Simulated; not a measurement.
C$_{2}$H$_{7}$NSi (SMILES C[SiH2]C=N)

Input file:

```
crystal:
  periodic: [false, false, false]
  atoms:
    - {symbol: C, position_ang: [-0.947728, 1.377579, 0.013168]}
    - {symbol: Si, position_ang: [-0.123325, -0.153719, -0.672287]}
    - {symbol: C, position_ang: [1.245494, -0.765095, 0.482055]}
    - {symbol: N, position_ang: [1.296926, -1.901064, 1.048695]}
    - {symbol: H, position_ang: [-1.734354, 1.726939, -0.659527]}
    - {symbol: H, position_ang: [-1.396014, 1.174937, 0.988146]}
    - {symbol: H, position_ang: [-0.223400, 2.186858, 0.132350]}
    - {symbol: H, position_ang: [0.465177, 0.141474, -2.008650]}
    - {symbol: H, position_ang: [-1.088530, -1.281625, -0.802327]}
    - {symbol: H, position_ang: [2.082525, -0.089523, 0.707168]}
    - {symbol: H, position_ang: [0.488430, -2.473862, 0.791811]}
basis:
  gaussian: {orbitals: def2-TZVPP}
hamiltonian: {xc: pbe0, dispersion: d4}
output: {orbitals: {seedname: orbitals}}
```

Launched as:

```sh
dft run in.yaml --threads 2 --pin off --events-out ev --progress --plain --max-ram 4352MiB
```

Geometry: PBE0-D4/def2-TZVP.

Computed with an electronic-structure code, RKS PBE0-D4/def2-TZVPP.

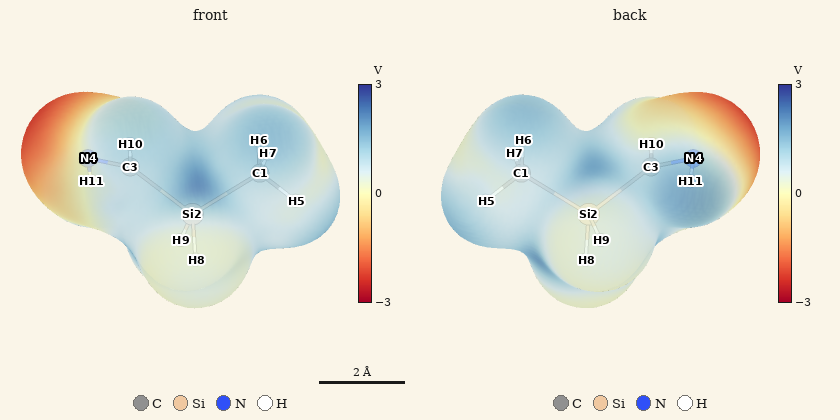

Figure 1. The electrostatic potential painted on the density surface at 0.004 e/bohr³, seen from the front and from behind; the colour scale runs from red (negative) to blue (positive).

### Describe the electrostatic potential map.

The most negative region (about −2.2 V) lies over N4, the most positive (about +2.0 V) over Si2. N4 is a likely acceptor of a hydrogen bond.

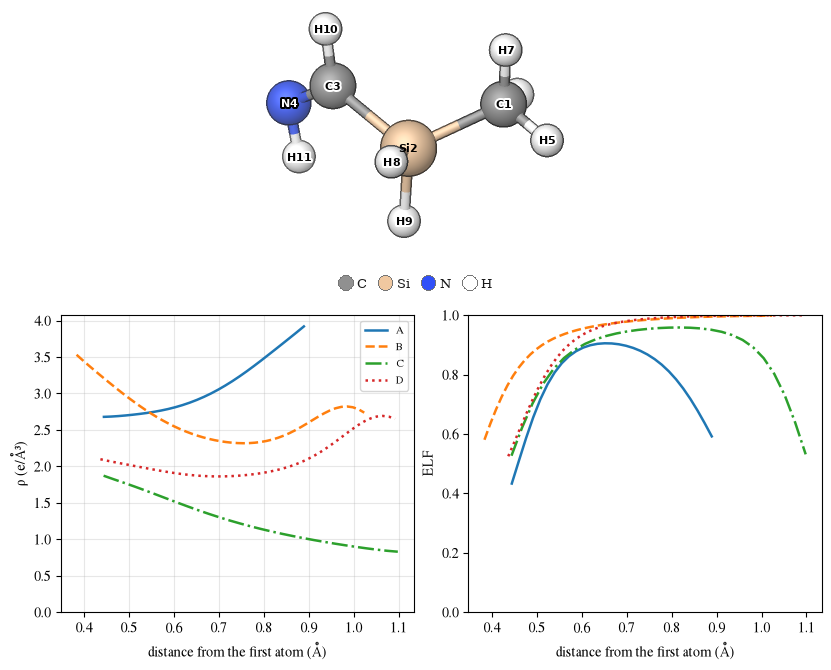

Figure 2. Total electron density and electron localisation function along straight lines between neighbouring atoms. The curves leave out the atomic cores. The structure is drawn too.

### Which curve belongs to which contact (C–H, C–N, C–Si and N–H)? The first atom named is at distance zero.

Curve A: C–N (1.27 Å): the density is about 2.9 e/Å³ at the midpoint; the ELF peaks at about 0.90 between the atoms (a multiple bond). Curve B: N–H (1.02 Å): ρ at the midpoint is about 2.9 e/Å³; the ELF climbs to about 1 towards the hydrogen, as it does in any bond to H (a covalent bond by its length). Curve C: C–Si (1.87 Å): ρ at the midpoint is about 0.96 e/Å³; the ELF peaks at about 0.95 between the atoms, as expected for a shared electron pair. Curve D: C–H (1.09 Å): the density is about 2 e/Å³ at the midpoint; the ELF climbs to about 1 towards the hydrogen; a covalent bond by its length.

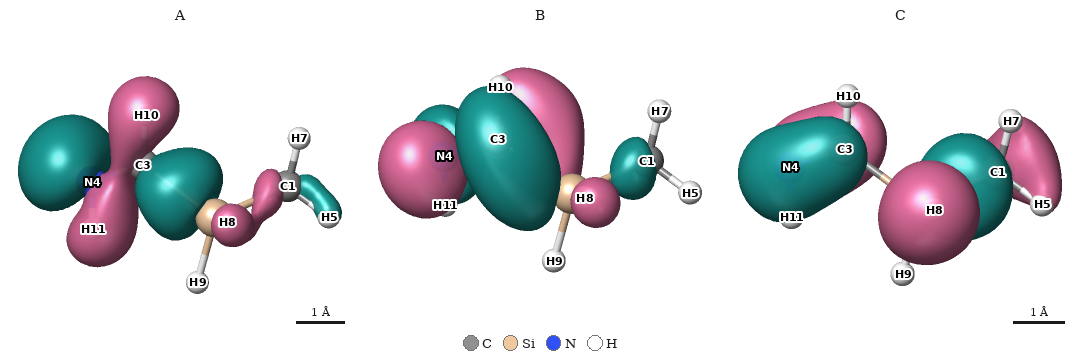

Figure 3. Three frontier orbitals at ±0.1 Å⁻³ᐟ² (teal and pink are the two phases), in no order.

### Which picture is the HOMO−1, the HOMO and the LUMO?

C is the HOMO−1 (−9.06 eV). By Hirshfeld shares it lies mainly on N4 (about 30 %), C1 (about 15 %), C3 (about 15 %), Si2 (about 15 %) and H8 (about 10 %). A is the HOMO (−7.13 eV). By Hirshfeld shares it lies mainly on N4 (about 50 %), C3 (about 20 %), Si2 (about 10 %), H11 (about 5 %) and H10 (about 5 %). B is the LUMO (−0.90 eV). Its weight (Hirshfeld) is mainly on N4 (about 35 %), C3 (about 35 %) and Si2 (about 15 %); π-antibonding (π*) across N4–C3.

### What is the HOMO–LUMO gap?

6.23 eV between the orbital energies.

Time and hardware: the PBE0-D4/def2-TZVPP single point behind this (11 atoms in its input) took 3.8 s of wall time on 2 threads of Arm Neoverse V1. The host was shared, and the program was a development build.
